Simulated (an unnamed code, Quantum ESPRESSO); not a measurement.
# TmN (Fm-3m): phonons by linear response

Aim: the phonon dispersion of TmN (Fm-3m), checked by a second program.

Main program and level: Quantum ESPRESSO 7.5; DFT PBEsol, scalar-relativistic, plane waves, PseudoDojo norm-conserving, 4f in core pseudopotentials.

### 1. Set-up

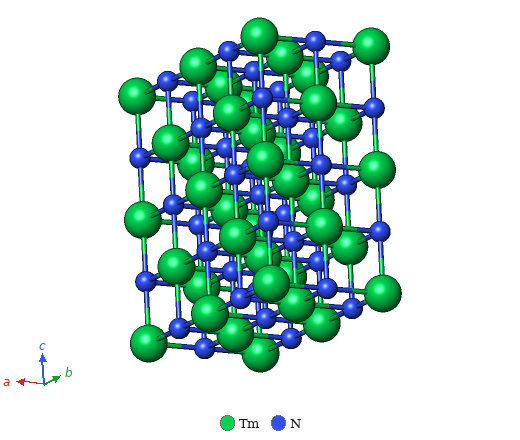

Start, viewed from a free direction; thulium green, nitrogen blue. 1×2×2 cells are drawn. This picture shows the conventional cell, with its axes. Some periodic images of atoms are drawn too.

### 2. A probe with smearing

A cheap run with smearing and empty bands tells whether the crystal has a gap, which decides between fixed occupations and smearing later on.

File probe.in:

```
&control
   calculation = 'scf'
   prefix = 'x'
   outdir = './tmp'
   pseudo_dir = './pseudo'
   tprnfor = .true.
   tstress = .true.
   verbosity = 'high'
/
&system
   ibrav = 2
   celldm(1) = 9.08769293
   nat = 2
   ntyp = 2
   ecutwfc = 72.0
   input_dft = 'pbesol'
   occupations = 'smearing'
   smearing = 'gaussian'
   degauss = 0.01
/
&electrons
   conv_thr = 1.0d-07
   mixing_beta = 0.7
   electron_maxstep = 100
/
ATOMIC_SPECIES
 Tm    168.9342  Tm.upf
 N      14.0070  N.upf
ATOMIC_POSITIONS crystal
 Tm     0.000000000   0.000000000   0.000000000
 N      0.500000000   0.500000000   0.500000000
K_POINTS automatic
 6 6 6 0 0 0
```

The run is started by

```bash
$ OMP_NUM_THREADS=1 mpirun -n 4 pw.x -nk 4 -in probe.in > probe.out
```

Output:

```text
[banners, grids, parts of the stress and lines that vanish by symmetry left out]
Program PWSCF v.7.5
     IMPORTANT: XC functional enforced from input :
     Exchange-correlation= PBESOL
                           (   1   4  10   8   0   0   0)
[...]
kinetic-energy cutoff     =      72.0000  Ry
     charge density cutoff     =     288.0000  Ry
     scf convergence threshold =      1.0E-07
[...]
Exchange-correlation= PBESOL
                           (   1   4  10   8   0   0   0)
[...]
48 Sym. Ops., with inversion, found
[...]
(     0          1          0      )
                  (     0          0          1      )
[...]
(  0.0000000  1.0000000  0.0000000 )
                  (  0.0000000  0.0000000  1.0000000 )
[...]
(     1          0         -1      )
[...]
(  0.0000000 -1.0000000  0.0000000 )
[...]
(     0          1         -1      )
                  (     0          1          0      )
[...]
( -1.0000000  0.0000000  0.0000000 )
                  (  0.0000000  1.0000000  0.0000000 )
[...]
number of k points=    16  Gaussian smearing, width (Ry)=  0.0100
[...]
End of self-consistent calculation
[...]
the Fermi energy is    12.4379 ev
!    total energy              =    -112.46239237 Ry
[...]
convergence has been achieved in   9 iterations
[...]
atom    1 type  1   force =    -0.00000000    0.00000000   -0.00000000
     atom    2 type  2   force =     0.00000000    0.00000000    0.00000000
[...]
Total force =     0.000000     Total SCF correction =     0.000000
[...]
total   stress  (Ry/bohr**3)                   (kbar)     P=      -69.02
[...]
XML data file, charge density, pseudopotentials, collected wavefunctions

   JOB DONE.
```

It took 2.1 s on 4 MPI ranks of AMD EPYC 9R45, shared host; 7.4 s of CPU time.

Numbers from this step:

| Quantity | Value |
| --- | --- |
| volume per atom | 13.90 Å³ |
| pressure | -6.902 GPa |
| gap on the k-mesh | 0.06490 eV |

A gap of 0.065 eV on this mesh is too small to trust, so smearing is kept; the start stands at -6.9 GPa.

### 3. Relaxing the cell and atoms

Frequencies change by per cents with a per cent of volume, so the structure is first brought to rest at this level of theory.

File relax.in:

```
&control
   calculation = 'vc-relax'
   prefix = 'x'
   outdir = './tmp'
   pseudo_dir = './pseudo'
   tprnfor = .true.
   tstress = .true.
   forc_conv_thr = 2.0d-05
   etot_conv_thr = 1.0d-07
   nstep = 40
/
&system
   ibrav = 2
   celldm(1) = 9.08769293
   nat = 2
   ntyp = 2
   ecutwfc = 72.0
   input_dft = 'pbesol'
   occupations = 'smearing'
   smearing = 'gaussian'
   degauss = 0.002
/
&electrons
   conv_thr = 1.0d-11
   mixing_beta = 0.7
   electron_maxstep = 100
/
&ions
/
&cell
   press_conv_thr = 0.1
/
ATOMIC_SPECIES
 Tm    168.9342  Tm.upf
 N      14.0070  N.upf
ATOMIC_POSITIONS crystal
 Tm     0.000000000   0.000000000   0.000000000
 N      0.500000000   0.500000000   0.500000000
K_POINTS automatic
 10 10 10 0 0 0
```

The run is started by

```bash
$ OMP_NUM_THREADS=1 mpirun -n 4 pw.x -nk 4 -in relax.in > relax.out
```

Output:

```text
[banners, grids, parts of the stress and lines that vanish by symmetry left out]
[banner, memory and clock lines left out]
Program PWSCF v.7.5

[...]
Exchange-correlation= PBESOL
                           (   1   4  10   8   0   0   0)
[...]
kinetic-energy cutoff     =      72.0000  Ry
     charge density cutoff     =     288.0000  Ry
     scf convergence threshold =      1.0E-11
[...]
energy convergence thresh.=      1.0E-07
     force convergence thresh. =      2.0E-05
     press convergence thresh. =      1.0E-01
     Exchange-correlation= PBESOL
                           (   1   4  10   8   0   0   0)
[...]
48 Sym. Ops., with inversion, found
[...]
number of k points=    47  Gaussian smearing, width (Ry)=  0.0020
[...]
End of self-consistent calculation
[...]
the Fermi energy is    12.4366 ev
!    total energy              =    -112.46309121 Ry
[...]
convergence has been achieved in  14 iterations
[...]
atom    1 type  1   force =     0.00000000    0.00000000    0.00000000
     atom    2 type  2   force =     0.00000000    0.00000000    0.00000000
     Total force =     0.000000     Total SCF correction =     0.000000
[...]
total   stress  (Ry/bohr**3)                   (kbar)     P=      -69.95
[...]
number of bfgs steps    =   0
[...]
CELL_PARAMETERS (alat=  9.08769293)
[...]
ATOMIC_POSITIONS (crystal)
Tm              -0.0000000000        0.0000000000       -0.0000000000
N                0.5000000000        0.5000000000        0.5000000000
[...]
New effective cutoffs (rho, wfc):  293.76   73.73
[...]
End of self-consistent calculation
[...]
the Fermi energy is    12.9210 ev
!    total energy              =    -112.46489268 Ry
[...]
convergence has been achieved in   8 iterations
[...]
atom    1 type  1   force =    -0.00000000   -0.00000000   -0.00000000
     atom    2 type  2   force =     0.00000000    0.00000000    0.00000000
     Total force =     0.000000     Total SCF correction =     0.000000
[...]
total   stress  (Ry/bohr**3)                   (kbar)     P=       -8.43
[...]
number of bfgs steps    =   1
[...]
CELL_PARAMETERS (alat=  9.08769293)
[...]
ATOMIC_POSITIONS (crystal)
Tm               0.0000000000       -0.0000000000        0.0000000000
N                0.5000000000        0.5000000000        0.5000000000
[...]
New effective cutoffs (rho, wfc):  294.70   73.97
[...]
End of self-consistent calculation
[...]
the Fermi energy is    12.9871 ev
!    total energy              =    -112.46491617 Ry
[...]
convergence has been achieved in   8 iterations
[...]
atom    1 type  1   force =    -0.00000000   -0.00000000    0.00000000
     atom    2 type  2   force =    -0.00000000   -0.00000000    0.00000000
     Total force =     0.000000     Total SCF correction =     0.000000
[...]
total   stress  (Ry/bohr**3)                   (kbar)     P=        0.53
[...]
number of bfgs steps    =   2
[...]
CELL_PARAMETERS (alat=  9.08769293)
[...]
ATOMIC_POSITIONS (crystal)
Tm               0.0000000000       -0.0000000000        0.0000000000
N                0.5000000000        0.5000000000        0.5000000000
[...]
New effective cutoffs (rho, wfc):  294.65   73.96
[...]
End of self-consistent calculation
[...]
the Fermi energy is    12.9832 ev
!    total energy              =    -112.46491626 Ry
[...]
convergence has been achieved in   7 iterations
[...]
atom    1 type  1   force =    -0.00000000   -0.00000000    0.00000000
     atom    2 type  2   force =     0.00000000    0.00000000   -0.00000000
     Total force =     0.000000     Total SCF correction =     0.000000
[...]
total   stress  (Ry/bohr**3)                   (kbar)     P=       -0.00
[...]
bfgs converged in   4 scf cycles and   3 bfgs steps
[...]
End of BFGS Geometry Optimization
     Final enthalpy           =    -112.4649162617 Ry
     File ./tmp/x.bfgs deleted, as requested
[...]
CELL_PARAMETERS (alat=  9.08769293)
[...]
ATOMIC_POSITIONS (crystal)
Tm               0.0000000000       -0.0000000000        0.0000000000
N                0.5000000000        0.5000000000        0.5000000000
[...]
Final scf calculation at the relaxed structure.
[...]
kinetic-energy cutoff     =      72.0000  Ry
     charge density cutoff     =     288.0000  Ry
     scf convergence threshold =      1.0E-13
[...]
press convergence thresh. =      1.0E-01
     Exchange-correlation= PBESOL
                           (   1   4  10   8   0   0   0)
[...]
48 Sym. Ops., with inversion, found
[...]
number of k points=    47  Gaussian smearing, width (Ry)=  0.0020
[...]
End of self-consistent calculation
[...]
the Fermi energy is    12.9833 ev
!    total energy              =    -112.46477907 Ry
[...]
convergence has been achieved in  14 iterations
[...]
atom    1 type  1   force =     0.00000000    0.00000000   -0.00000000
     atom    2 type  2   force =    -0.00000000   -0.00000000    0.00000000
     Total force =     0.000000     Total SCF correction =     0.000000
[...]
total   stress  (Ry/bohr**3)                   (kbar)     P=       -1.26
[...]
XML data file, charge density, pseudopotentials, collected wavefunctions
```

Wall time 12 s (4 MPI ranks).

Relaxation path:

| step | energy less that of the first step (eV) | largest force (eV/Å) | pressure (GPa) | volume (Å³) |
| --- | --- | --- | --- | --- |
| 1 | 0.0000 | 0.0000 | -7.00 | 27.80 |
| 2 | -0.0245 | 0.0000 | -0.84 | 26.82 |
| 3 | -0.0248 | 0.0000 | 0.05 | 26.70 |
| 4 | -0.0248 | 0.0000 | 0.00 | 26.70 |
| 5 | -0.0230 | 0.0000 | -0.13 | 26.70 |

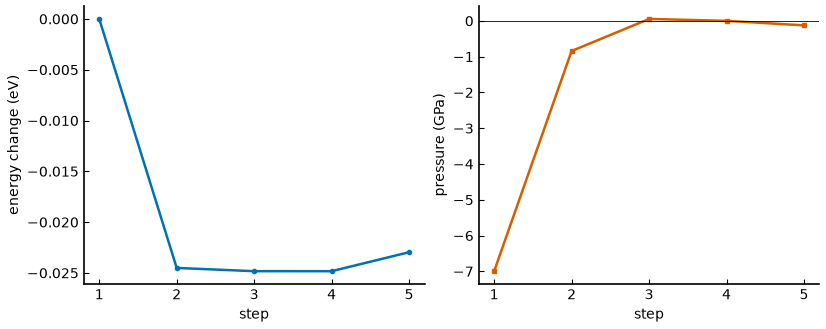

Energy and pressure along the relaxation.

| conventional cell, symmetrised | before | after | change |
| --- | --- | --- | --- |
| a (Å) | 4.809 | 4.745 | -1.3 % |
| b (Å) | 4.809 | 4.745 | -1.3 % |
| c (Å) | 4.809 | 4.745 | -1.3 % |
| volume (Å³/atom) | 13.90 | 13.35 | -4.0 % |

Final coordinates:

```xyz
2
Lattice="-2.3723 0.0000 2.3723 0.0000 2.3723 2.3723 -2.3723 2.3723 0.0000" Properties=species:S:1:pos:R:3 pbc="T T T"
Tm    0.0000    0.0000    0.0000
N    -2.3723    2.3723    2.3723
```

The last row of the table of steps is pw.x's closing run on a basis chosen anew for the final cell, so its energy can jump.

Read from the output:

```yaml
volume_per_atom: 13.35 Å³
pressure: -0.126 GPa
gap_on_the_k_mesh: 0 eV
```

The volume changes by -4.0 % from the cell with which this run began.

### 4. Self-consistent run for the response

Perturbation theory inherits every error of the wavefunctions, so the threshold is set near the limit of the arithmetic. Smearing stays on, as the first look found no gap above 0.3 eV.

File scf.in:

```
&control
   calculation = 'scf'
   prefix = 'x'
   outdir = './tmp'
   pseudo_dir = './pseudo'
   tprnfor = .true.
   tstress = .true.
/
&system
   ibrav = 2
   celldm(1) = 8.966098
   nat = 2
   ntyp = 2
   ecutwfc = 72.0
   input_dft = 'pbesol'
   occupations = 'smearing'
   smearing = 'gaussian'
   degauss = 0.002
/
&electrons
   conv_thr = 1.0d-12
   mixing_beta = 0.7
   electron_maxstep = 100
/
ATOMIC_SPECIES
 Tm    168.9342  Tm.upf
 N      14.0070  N.upf
ATOMIC_POSITIONS crystal
 Tm     0.000000000   0.000000000   0.000000000
 N      0.500000000   0.500000000   0.500000000
K_POINTS automatic
 12 12 12 0 0 0
```

The run is started by

```bash
$ OMP_NUM_THREADS=1 mpirun -n 4 pw.x -nk 4 -in scf.in > scf.out
```

Output:

```text
[banners, grids, parts of the stress and lines that vanish by symmetry left out]
[banner, memory and clock lines left out]
Program PWSCF v.7.5

[...]
Exchange-correlation= PBESOL
                           (   1   4  10   8   0   0   0)
[...]
kinetic-energy cutoff     =      72.0000  Ry
     charge density cutoff     =     288.0000  Ry
     scf convergence threshold =      1.0E-12
[...]
Exchange-correlation= PBESOL
                           (   1   4  10   8   0   0   0)
[...]
48 Sym. Ops., with inversion, found
[...]
number of k points=    72  Gaussian smearing, width (Ry)=  0.0020
[...]
End of self-consistent calculation
[...]
the Fermi energy is    12.9836 ev
!    total energy              =    -112.46482823 Ry
[...]
convergence has been achieved in  15 iterations
[...]
atom    1 type  1   force =     0.00000000    0.00000000   -0.00000000
     atom    2 type  2   force =    -0.00000000   -0.00000000    0.00000000
     Total force =     0.000000     Total SCF correction =     0.000000
[...]
total   stress  (Ry/bohr**3)                   (kbar)     P=       -1.28
[...]
XML data file, charge density, pseudopotentials, collected wavefunctions
```

It took 5.4 s on 4 MPI ranks.

Numbers from this step:

| Property | Result |
| --- | --- |
| pressure | -0.128 GPa |

The cell stands at -0.13 GPa, close enough for phonons.

### 5. Phonons on a q mesh

Linear response treats each wavevector in the unit cell, with no supercell; the 4×4×4 mesh fixes the range of the force constants to be had.

File ph.in:

```
phonons
&inputph
   prefix = 'x'
   outdir = './tmp'
   fildyn = 'x.dyn'
   tr2_ph = 1.0d-18
   alpha_mix(1) = 0.4
   nmix_ph = 8
   ldisp = .true.
   nq1 = 4
   nq2 = 4
   nq3 = 4
/
```

The run is started by

```bash
$ OMP_NUM_THREADS=1 mpirun -n 4 ph.x -nk 4 -in ph.in > ph.out
```

Output:

```text
[banners, grids, parts of the stress and lines that vanish by symmetry left out]
[banner, memory and clock lines left out]
Program PHONON v.7.5

[...]
Exchange-correlation= PBESOL
                           (   1   4  10   8   0   0   0)
[...]
(   8 q-points):
[...]
kinetic-energy cut-off    =      72.0000  Ry
     charge density cut-off    =     288.0000  Ry
     convergence threshold     =      1.0E-18
[...]
Exchange-correlation= PBESOL
                           (   1   4  10   8   0   0   0)
[...]
q = (   0.0000000   0.0000000   0.0000000 )
     49 Sym.Ops. (with q -> -q+G )
     G cutoff =  586.4618  (  14841 G-vectors)     FFT grid: ( 36, 36, 36)
     number of k points=    72  Gaussian smearing, width (Ry)=  0.0020
[...]
Mode symmetry, O_h (m-3m)  point group:
[...]
Representation #   1 modes #   1   2   3
[...]
End of self-consistent calculation
     Convergence has been achieved
     Representation #   2 modes #   4   5   6
[...]
End of self-consistent calculation
     Convergence has been achieved
[...]
q = (    0.000000000   0.000000000   0.000000000 )
[...]
freq (    1) =      -0.284906 [THz] =      -9.503430 [cm-1]
     freq (    2) =      -0.284906 [THz] =      -9.503430 [cm-1]
     freq (    3) =      -0.284906 [THz] =      -9.503430 [cm-1]
     freq (    4) =       5.038134 [THz] =     168.054054 [cm-1]
     freq (    5) =       5.038134 [THz] =     168.054054 [cm-1]
     freq (    6) =       5.038134 [THz] =     168.054054 [cm-1]
[...]
Mode symmetry, O_h (m-3m)  point group:
     freq (   1-   3) =         -9.5  [cm-1]   --> T_1u G_15  G_4- I
     freq (   4-   6) =        168.1  [cm-1]   --> T_1u G_15  G_4- I
[...]
Mode symmetry, C_3v (3m)   point group:
[...]
Representation #   1 mode #   1
[...]
End of self-consistent calculation
     Convergence has been achieved
     Representation #   2 mode #   2
[...]
End of self-consistent calculation
     Convergence has been achieved
     Representation #   3 modes #   3   4
[...]
Convergence has been achieved
     Representation #   4 modes #   5   6
[...]
Convergence has been achieved
[...]
q = (   -0.250000000   0.250000000  -0.250000000 )
[...]
freq (    1) =       2.396858 [THz] =      79.950572 [cm-1]
     freq (    2) =       2.396858 [THz] =      79.950572 [cm-1]
     freq (    3) =       4.789306 [THz] =     159.754048 [cm-1]
     freq (    4) =      10.003272 [THz] =     333.673245 [cm-1]
     freq (    5) =      10.003272 [THz] =     333.673245 [cm-1]
     freq (    6) =      16.882030 [THz] =     563.123905 [cm-1]
[...]
Mode symmetry, C_3v (3m)   point group:
     freq (   1-   2) =         80.0  [cm-1]   --> E    L_3
     freq (   3-   3) =        159.8  [cm-1]   --> A_1  L_1
     freq (   4-   5) =        333.7  [cm-1]   --> E    L_3
     freq (   6-   6) =        563.1  [cm-1]   --> A_1  L_1
[...]
Mode symmetry, D_3d (-3m)  point group:
[...]
Representation #   1 mode #   1
[...]
Convergence has been achieved
     Representation #   2 modes #   2   3
[...]
Convergence has been achieved
     Representation #   3 mode #   4
[...]
Convergence has been achieved
     Representation #   4 modes #   5   6
[...]
Convergence has been achieved
[...]
q = (    0.500000000  -0.500000000   0.500000000 )
[...]
freq (    1) =       3.143599 [THz] =     104.859189 [cm-1]
     freq (    2) =       3.143599 [THz] =     104.859189 [cm-1]
[...]
Mode symmetry, D_3d (-3m)  point group:
     freq (   1-   2) =        104.9  [cm-1]   --> E_u  L_3'
     freq (   3-   3) =        231.4  [cm-1]   --> A_2u L_2'
     freq (   4-   5) =        406.8  [cm-1]   --> E_g  L_3
     freq (   6-   6) =        582.2  [cm-1]   --> A_1g L_1
[...]
Mode symmetry, C_4v (4mm)  point group:
[...]
Convergence has been achieved
[...]
Convergence has been achieved
[...]
Convergence has been achieved
[...]
Convergence has been achieved
[...]
q = (    0.000000000   0.500000000   0.000000000 )
[...]
Mode symmetry, C_4v (4mm)  point group:
     freq (   1-   2) =         94.7  [cm-1]   --> E    G_5 D_5
     freq (   3-   3) =        149.9  [cm-1]   --> A_1  G_1 D_1
     freq (   4-   5) =        282.6  [cm-1]   --> E    G_5 D_5
     freq (   6-   6) =        540.3  [cm-1]   --> A_1  G_1 D_1
[...]
Mode symmetry, C_s (m)     point group:
[...]
q = (    0.750000000  -0.250000000   0.750000000 )
[...]
Mode symmetry, C_s (m)     point group:
     freq (   1-   1) =        117.4  [cm-1]   --> A''
     freq (   2-   2) =        136.9  [cm-1]   --> A'
     freq (   3-   3) =        192.7  [cm-1]   --> A'
     freq (   4-   4) =        365.0  [cm-1]   --> A''
     freq (   5-   5) =        417.3  [cm-1]   --> A'
     freq (   6-   6) =        514.1  [cm-1]   --> A'
[...]
Mode symmetry, C_2v (mm2)  point group:
[...]
q = (    0.500000000   0.000000000   0.500000000 )
[...]
Mode symmetry, C_2v (mm2)  point group:
     freq (   1-   1) =        103.9  [cm-1]   --> B_1  D_3  S_3
     freq (   2-   2) =        132.8  [cm-1]   --> B_2  D_4  S_4
     freq (   3-   3) =        192.4  [cm-1]   --> A_1  D_1  S_1
     freq (   4-   4) =        379.9  [cm-1]   --> B_2  D_4  S_4
     freq (   5-   5) =        405.7  [cm-1]   --> B_1  D_3  S_3
     freq (   6-   6) =        552.7  [cm-1]   --> A_1  D_1  S_1
[...]
Mode symmetry, D_4h(4/mmm) point group:
[...]
Convergence has been achieved
[...]
Convergence has been achieved
[...]
Convergence has been achieved
[...]
Convergence has been achieved
[...]
q = (    0.000000000  -1.000000000   0.000000000 )
[...]
freq (    5) =       6.952361 [THz] =     231.905796 [cm-1]
     freq (    6) =      13.795696 [THz] =     460.174878 [cm-1]
[...]
Mode symmetry, D_4h(4/mmm) point group:
     freq (   1-   2) =         91.0  [cm-1]   --> E_u  X_5' M_5'
     freq (   3-   3) =        178.6  [cm-1]   --> A_2u X_4' M_4'
     freq (   4-   5) =        231.9  [cm-1]   --> E_u  X_5' M_5'
     freq (   6-   6) =        460.2  [cm-1]   --> A_2u X_4' M_4'
[...]
Mode symmetry, D_2d (-42m) point group:
[...]
Representation #   1 mode #   1
[...]
Convergence has been achieved
     Representation #   2 mode #   2
[...]
Convergence has been achieved
     Representation #   3 modes #   3   4
[...]
End of self-consistent calculation
     Convergence has been achieved
     Representation #   4 modes #   5   6
[...]
End of self-consistent calculation
     Convergence has been achieved
[...]
q = (   -0.500000000  -1.000000000   0.000000000 )
[...]
freq (    1) =       4.664464 [THz] =     155.589772 [cm-1]
     freq (    2) =       4.752070 [THz] =     158.511983 [cm-1]
     freq (    3) =       4.752070 [THz] =     158.511983 [cm-1]
     freq (    4) =      12.479441 [THz] =     416.269330 [cm-1]
     freq (    5) =      12.479441 [THz] =     416.269330 [cm-1]
     freq (    6) =      13.896900 [THz] =     463.550680 [cm-1]
[...]
Mode symmetry, D_2d (-42m) point group:
     freq (   1-   1) =        155.6  [cm-1]   --> B_2  X_3  W_2
     freq (   2-   3) =        158.5  [cm-1]   --> E    X_5  W_3
     freq (   4-   5) =        416.3  [cm-1]   --> E    X_5  W_3
     freq (   6-   6) =        463.6  [cm-1]   --> A_1  X_1  W_1


[key lines of the parts left out:]
the Fermi energy is    12.9836 ev
```

It took 23 min on 4 MPI ranks.

Read from the output:

* largest acoustic frequency at the zone centre before the sum rule: -9.5 cm⁻¹
* highest optical zone-centre mode (no LO-TO term): 168.1 cm⁻¹
* lowest optical zone-centre mode: 168.1 cm⁻¹
* lowest mode on the q mesh (acoustic ones at the zone centre apart): 79.95 cm⁻¹

Frequencies (cm⁻¹) at each irreducible wavevector; negative means imaginary. Frequencies by wavevector:

| q (fractions) | star | mode 1 | mode 2 | mode 3 | mode 4 | mode 5 | mode 6 |
| --- | --- | --- | --- | --- | --- | --- | --- |
| 0 0 0 | 1 | -9.5 | -9.5 | -9.5 | 168.1 | 168.1 | 168.1 |
| 0 0 0.25 | 8 | 79.95 | 79.95 | 159.8 | 333.7 | 333.7 | 563.1 |
| 0 0 -0.5 | 4 | 104.9 | 104.9 | 231.4 | 406.8 | 406.8 | 582.2 |
| 0 0.25 0.25 | 6 | 94.7 | 94.7 | 149.9 | 282.6 | 282.6 | 540.3 |
| 0 0.25 -0.5 | 24 | 117.4 | 136.9 | 192.7 | 365 | 417.4 | 514.1 |
| 0 0.25 -0.25 | 12 | 103.9 | 132.8 | 192.4 | 379.9 | 405.7 | 552.7 |
| 0 -0.5 -0.5 | 3 | 91 | 91 | 178.6 | 231.9 | 231.9 | 460.2 |
| 0.25 -0.5 -0.25 | 6 | 155.6 | 158.5 | 158.5 | 416.3 | 416.3 | 463.6 |

The acoustic modes at Γ come out as far as 9.5 cm⁻¹ from zero, where they should vanish, a small numerical error.

(Continued in part 2 of 3.)

[Host names and launcher messages were left out of these logs when they were recorded.]

[Logs are printed without paths, hosts, clocks, repeated set-up lines and the standing remarks that a program may print on its own settings, such as how far it seeks lower states.]

[Hosts, paths, dates, database ids (printed as entryN), source tags and the programs' standing remarks are cut or masked in the printed files.]
